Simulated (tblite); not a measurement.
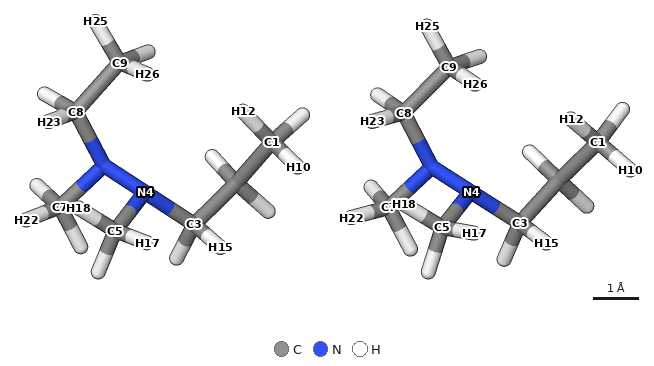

Two geometries of C₇H₁₈N₂, drawn at one scale. One is the start of a relaxation, the other its converged end. A stick model, seen face on.

The calculation used GFN2-xTB geometry optimisation, gas phase in tblite. 

### Which of the two is the end point?

The right one is the relaxed one. The largest move after the best rigid fit is that of an H atom, 0.28 Å. By element the largest moves are H 0.28 Å, C 0.12 Å, N 0.04 Å. Near-neighbour distances that change, for instance: N–N 1.468 → 1.413 Å, C–N 1.480 → 1.454 Å, C–H 1.086 → 1.104 Å, C–C 1.540 → 1.527 Å. Among the angles between lasting bonds that change: C–C–H 111.6° → 108.0°, N–C–H 111.8° → 109.3°, H–C–H 106.8° → 109.1°. After 62 geometry steps the energy has fallen by 4.47 kcal/mol.
